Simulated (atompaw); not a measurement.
# Cl: variants of one PAW (atompaw) potential

One potential is built and tested. Then one design choice at a time is changed, to learn what it costs or gains.

Method: atompaw 4.2.0.5, PBE, scalar-relativistic.

4 further runs of the same task are left out: 1 that didn't finish, 3 set aside as unsound or not needed.

### 1 Settings

Typed settings, in words:

| Item | Value |
| --- | --- |
| element | chlorine (Cl, Z = 17) |
| type | PAW |
| frozen core | [Ne] |
| valence charge | 7 |
| reference configuration | 3s2 3p5 |
| partial waves | 3s (bound): rc 1.05 bohr; 3s channel at 2.85 Ry: rc 1.30 bohr; 3p (bound): rc 1.30 bohr; 3p channel at 0.85 Ry: rc 1.30 bohr; 3d channel at 0.25 Ry: rc 1.30 bohr; 3d channel at 1.15 Ry: rc 1.30 bohr |
| local potential | bessel scheme, radius 1.25 bohr |
| core correction | smooth core density matched at 1.25 bohr |
| augmentation charge | sinc compensation charge, radius 1.00 bohr; PAW radius 1.30 bohr; waves and projectors: custom rrkj gramschmidtortho |

An earlier all-electron run gives the scale for the radii.

All-electron outer shells of the reference configuration (PBE, scalar-relativistic, ld1.x):

```
shell  level (eV)  outermost node (bohr)  outermost maximum (bohr)
   2s     -252.70                   0.12                      0.36
   2p     -191.63                      –                      0.30
   3s      -20.69                   0.55                      1.29
   3p       -8.59                   0.53                      1.43
```

### 2 Generation of the first potential

Input file Cl.input:

```
Cl 17
GGA-PBE scalarrelativistic loggrid 1500 logderivrange -4 5 226
3 3 0 0 0 0
3 1 5
0 0 0
c
c
v
c
v
2
1.30 1.00 1.25 1.25
y
2.85
n
y
0.85
n
y
0.25
y
1.15
n
custom rrkj gramschmidtortho sinc
bessel
1.05
1.30
1.30
1.30
1.30
1.30
PWSCFOUT
UPFDX 0.0125d0 UPFXMIN -7.d0 UPFZMESH 17.d0
END
```

On the command line:

```sh
$ atompaw < Cl.input > Cl.log
```

Output in the file Cl (summary file):

```text
 Completed calculations for Cl (AE)

 Exchange-correlation type: GGA, Perdew-Burke-Ernzerhof

 Radial integration grid is logarithmic 
 r0 =   4.7245608E-04 h =   8.0317534E-03   n =      1500 rmax =   8.0000000E+01

 Scalar relativistic calculation

 AEatom converged in  30 iterations
   nz     =  17.00
   delta  =       4.601310097664E-17

 All Electron Orbital energies:         
  n  l      occupancy      energy
  1  0      2.0000000E+00 -2.0221738E+02
  2  0      2.0000000E+00 -1.8572892E+01
  3  0      2.0000000E+00 -1.5208346E+00
  2  1      6.0000000E+00 -1.4084503E+01
  3  1      5.0000000E+00 -6.3173377E-01

 Total energy
   Total                    :     -922.86664882936543

 ---
 Completed calculations for Cl (SC)

 Exchange-correlation type: GGA, Perdew-Burke-Ernzerhof

 Radial integration grid is logarithmic 
 r0 =   4.7245608E-04 h =   8.0317534E-03   n =      1500 rmax =   8.0000000E+01

 Scalar relativistic calculation

 SCatom converged in   1 iterations
   nz     =  17.00
   delta  =       3.841059066422E-17

 Valence Electron Orbital energies:         
  n  l      occupancy      energy
   3  0      2.0000000E+00 -1.5208346E+00
   3  1      5.0000000E+00 -6.3173377E-01

 Total energy
   Total                    :     -922.86664883139110
   Valence                  :      -79.19778849909120

 PAW parameters: 
       lmax =            2
         rc =    1.3091970412564662     
        irc =          988
   rc_shape =    1.0042656855377681     
    rc_vloc =    1.2576444026125246     
    rc_core =    1.2576444026125246     
   Vloc: truncated form - Vps(r)=A.sin(qr)/r for r<rc
   Projector type: RRKJ pseudization + Gram-Schmidt ortho.
   Sinc^2 compensation charge shape zeroed at   1.0043E+00

 Number of basis functions     6
 No.   n  nodes  l      Energy         Cp coeff         Occ
  1    3    2    0   -0.1520835E+01  0.1000000E+01  0.2000000E+01
  2  999    3    0    0.2850000E+01 -0.4092341E+00  0.0000000E+00
  3    3    1    1   -0.6317338E+00  0.1000000E+01  0.5000000E+01
  4  999    2    1    0.8500000E+00  0.8831241E-02  0.0000000E+00
  5  999    0    2    0.2500000E+00  0.1000000E+01  0.0000000E+00
  6  999    1    2    0.1150000E+01 -0.1527856E-02  0.0000000E+00

 Eigenvalues of overlap operator (in the basis of projectors):
    1        1.48990122E-01
    2        5.99333205E-01
    3        2.26033220E+00
    4        3.26590960E+00
    5        3.63358426E+00
    6        1.43035451E+01

 Orbital leakage outside PAW augmentation regions
   orb  is_core?  %out_of_sphere
   1 0    T          -0.00
   2 0    T           0.10
   3 0    F          61.32
   2 1    T           0.15
   3 1    F          73.24

 Summary of PAW energies
   Total valence energy     :    -79.19803337791409
   Smooth energy            :     57.35691073943003
   One center               :   -136.55494411734412
   Smooth kinetic           :     11.66049512557183
   Vloc energy              :      2.95065687029234
   Smooth exch-corr         :     -6.12639937376343
   One-center xc            :    -50.01739788178978
```

It took 1.1 s on 1 thread, shared host.

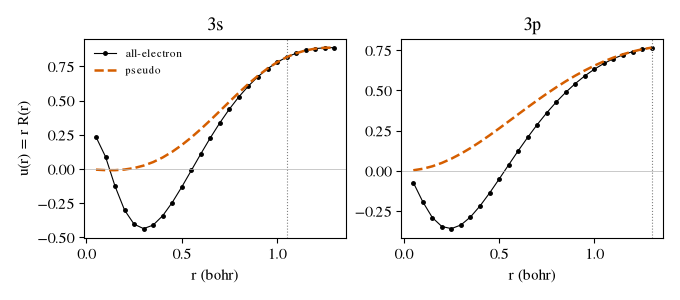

Bound waves of the atom and their pseudo partners (3s, 3p), with the matching radii dotted. The curves join 26 sampled radii.

### 3 Logarithmic derivatives

Taken from the files of the generation run. The phase is arctan(r·u′/u) with u = r·R, unwrapped, with energies in Ry. A pole is an energy at which the radial function vanishes at the test radius. The pseudo phase is shifted by a multiple of π to meet the all-electron one at the reference energy. Levels narrower than the energy grid can be missing from the poles. The last column is the largest difference on the grid between −1 and +1 Ry.

| channel | radius (bohr) | reference (Ry) | poles AE | poles PS | window around the reference with phases within 0.05 rad (Ry) | largest difference near zero (rad) |
| --- | --- | --- | --- | --- | --- | --- |
| s | 1.31 | -1.52 | none | none | the whole range | 0.000 |
| p | 1.31 | -0.63 | none | none | the whole range | 0.000 |
| d | 1.31 | 0.25 | none | none | the whole range | 0.000 |

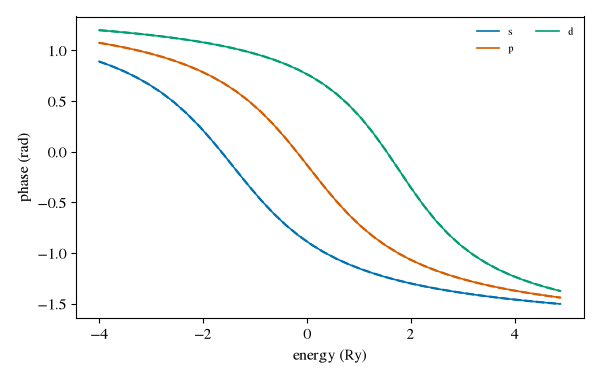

All-electron (solid) and pseudo (dashed) phases against energy.

### 4 Cutoff and ghost test in a Bessel basis

This step uses the generator's waves and projectors in a separate script. Basis: spherical Bessel functions vanishing at 20 bohr, q² up to the cutoff; potential fixed at the reference.

All-electron valence levels (Ry): 3s -1.5208, 3p -0.6317. The lowest levels of each channel (Ry) by cutoff; the last column sums, over occupied levels, occupation times the distance from the level at 400 Ry. A positive value at high cutoff is not a bound level.

| cutoff (Ry) | s #1 | p #1 | d #1 | f #1 | Σ f·Δε (mRy) |
| --- | --- | --- | --- | --- | --- |
| 8 | -1.4535 | -0.5581 | 0.0746 | 0.1188 | 503.6 |
| 12 | -1.4647 | -0.6147 | 0.0745 | 0.1188 | 197.9 |
| 21 | -1.4967 | -0.6307 | 0.0744 | 0.1188 | 54.0 |
| 30 | -1.5134 | -0.6314 | 0.0743 | 0.1188 | 17.2 |
| 35 | -1.5184 | -0.6315 | 0.0743 | 0.1188 | 6.6 |
| 40 | -1.5199 | -0.6315 | 0.0743 | 0.1188 | 3.2 |
| 50 | -1.5201 | -0.6317 | 0.0743 | 0.1188 | 2.0 |
| 70 | -1.5207 | -0.6318 | 0.0743 | 0.1188 | 0.6 |
| 90 | -1.5208 | -0.6318 | 0.0743 | 0.1188 | 0.3 |
| 400 | -1.5209 | -0.6318 | 0.0743 | 0.1188 | 0.0 |

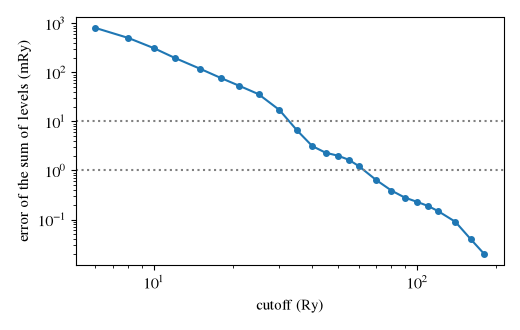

Occupation-weighted error of the valence levels against the cutoff; the dotted lines mark 10 and 1 mRy.

The sum stays within 10 mRy from 35 Ry and within 1 mRy from 70 Ry. The sum leaves out empty levels, which can need more. Ghost test: no level below the all-electron spectrum of its channel (s, p, d, f tested).

### 5 Variant: local potential bessel scheme, radius 1.06 bohr

Cl.input, as its differences from that of step 2:

```diff
@@ -11,3 +11,3 @@
 2
-1.30 1.00 1.25 1.25
+1.30 1.00 1.06 1.25
 y
```

On the command line:

```sh
$ atompaw < Cl.input > Cl.log
```

Output in the file Cl (summary file):

```text
 Completed calculations for Cl (AE)

 Exchange-correlation type: GGA, Perdew-Burke-Ernzerhof

 Radial integration grid is logarithmic 
 r0 =   4.7245608E-04 h =   8.0317534E-03   n =      1500 rmax =   8.0000000E+01

 Scalar relativistic calculation

 AEatom converged in  30 iterations
   nz     =  17.00
   delta  =       4.601310097664E-17

[... all-electron levels as in step 2 ...]

 Total energy
   Total                    :     -922.86664882936543

 ---
 Completed calculations for Cl (SC)

 Exchange-correlation type: GGA, Perdew-Burke-Ernzerhof

 Radial integration grid is logarithmic 
 r0 =   4.7245608E-04 h =   8.0317534E-03   n =      1500 rmax =   8.0000000E+01

 Scalar relativistic calculation

 SCatom converged in   1 iterations
   nz     =  17.00
   delta  =       3.841059066422E-17

 Valence Electron Orbital energies:         
  n  l      occupancy      energy
   3  0      2.0000000E+00 -1.5208346E+00
   3  1      5.0000000E+00 -6.3173377E-01

 Total energy
   Total                    :     -922.86664883139110
   Valence                  :      -79.19778849909120

 PAW parameters: 
       lmax =            2
         rc =    1.3091970412564662     
        irc =          988
   rc_shape =    1.0042656855377681     
    rc_vloc =    1.0623724913895261     
    rc_core =    1.2576444026125246     
   Vloc: truncated form - Vps(r)=A.sin(qr)/r for r<rc
   Projector type: RRKJ pseudization + Gram-Schmidt ortho.
   Sinc^2 compensation charge shape zeroed at   1.0043E+00

 Number of basis functions     6
 No.   n  nodes  l      Energy         Cp coeff         Occ
  1    3    2    0   -0.1520835E+01  0.1000000E+01  0.2000000E+01
  2  999    3    0    0.2850000E+01 -0.2180462E+00  0.0000000E+00
  3    3    1    1   -0.6317338E+00  0.1000000E+01  0.5000000E+01
  4  999    2    1    0.8500000E+00  0.5746437E-02  0.0000000E+00
  5  999    0    2    0.2500000E+00  0.1000000E+01  0.0000000E+00
  6  999    1    2    0.1150000E+01 -0.3029607E-02  0.0000000E+00

 Eigenvalues of overlap operator (in the basis of projectors):
    1        9.65447263E-02
    2        9.92065564E-01
    3        2.09405913E+00
    4        2.15061448E+00
    5        4.29756387E+00
    6        2.00508390E+01

 Orbital leakage outside PAW augmentation regions
   orb  is_core?  %out_of_sphere
   1 0    T          -0.00
   2 0    T           0.10
   3 0    F          61.32
   2 1    T           0.15
   3 1    F          73.24

 Summary of PAW energies
   Total valence energy     :    -79.19782602201671
   Smooth energy            :     55.94743737611925
   One center               :   -135.14526339813597
   Smooth kinetic           :     11.66049512557183
   Vloc energy              :      1.54118350698156
   Smooth exch-corr         :     -6.12639937376343
   One-center xc            :    -50.01739788178978
```

Run time: 1.1 s. Hardware: 1 thread, shared host.

Against the first potential, the loose cutoff stays at 35 Ry and there is no bound ghost.

### 6 Comparison

Cutoffs, loose and tight: the cutoffs (Ry, on a coarse ladder) from which the occupation-weighted sum of valence levels, in a spherical-Bessel basis at the reference potential, stays within 10 and 1 mRy of its value at 400 Ry; empty and scattering waves don't count. The number of plane waves in a given cell goes as the cutoff to the power 3/2; it is given for the loose cutoff, relative to the first potential. The phase difference is the largest within 1 Ry of zero, over the channels with partial waves. A dash means not determined. The table holds 2 more runs of the series, not printed above.

| change | outcome | cutoff, loose | cutoff, tight | plane waves, relative | bound ghosts | phase difference near zero (rad) | lowest overlap eigenvalue (Bessel basis) |
| --- | --- | --- | --- | --- | --- | --- | --- |
| first potential | generated | 35 Ry | 70 Ry | 1.00 | none | 0.000 | 0.069 |
| local potential bessel scheme, radius 1.06 bohr | generated | 35 Ry | 70 Ry | 1.00 | none | 0.000 | 0.089 |
| all radii scaled by 0.78 (s 0.82, p 1.02, d 1.02 bohr); local potential bessel scheme, radius 0.98 bohr; augmentation sinc compensation charge, radius 0.78 bohr; PAW radius 1.02 bohr; waves and projectors: custom rrkj gramschmidtortho; core correction smooth core density matched at 0.98 bohr | failed: atompaw: The overlap operator has at least one negative eigenvalue! | – | – | – | – | – | – |
| local potential troulliermartins scheme with l = 3 at 0 Ry, radius 1.25 bohr | generated | 35 Ry | 70 Ry | 1.00 | none | 0.000 | 0.037 |

**Reading.** 1 of the changes stops the generator.

The first potential by itself. The potential is soft on the atom at that tolerance: the looser tolerance needs 35 Ry. The slowest occupied level is 3s: taken alone it needs 40 Ry to come within 1 mRy, against 25 Ry for 3p. The Bessel-basis test finds no level below the valence levels. Near zero energy the phases of the channels with partial waves agree within 0.001 rad.
